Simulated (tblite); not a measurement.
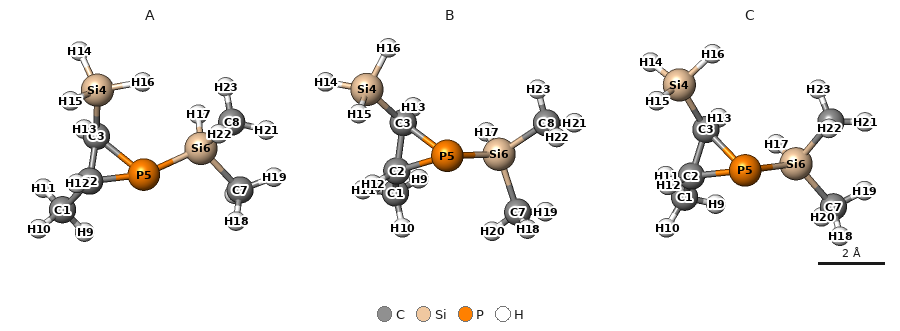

3 geometries from one relaxation of C5H15PSi2, in shuffled order. A ball-and-stick model, seen at a tilt.

The calculation used GFN2-xTB geometry optimisation, gas phase in tblite. 

Q: Put them in the order of the run, from the start to the converged end.

A: A, C, B. They are steps 0, 50, 207, at +282.1 kJ/mol, +35.3 kJ/mol relative to the last. The energy falls by 282.1 kJ/mol in 207 geometry steps. The largest move after the best rigid fit is that of H10, 2.20 Å. By element the largest moves are H 2.20 Å, P 1.27 Å, C 1.24 Å, Si 1.02 Å. Some distances before and after: P5–Si6 2.017 → 2.260 Å, C2–P5 1.699 → 1.852 Å, C2–H12 1.127 → 1.090 Å, C2–C3 1.472 → 1.499 Å. Bond angles that change, for instance: C2–P5–Si6 161.5° → 104.3°, C3–P5–Si6 113.3° → 101.3°, P5–C2–H12 121.4° → 111.0°. Groups turn about C3–Si4 by about 65°, C1–C2 by about 60°, Si6–C8 by about 35°.

Run time: the GFN2-xTB geometry optimisation behind this (23 atoms in its input) took 3.8 s of wall time on one thread of Arm Neoverse N1, with a peak memory of 0.18 GiB. The host was shared with other jobs, which can slow a run.
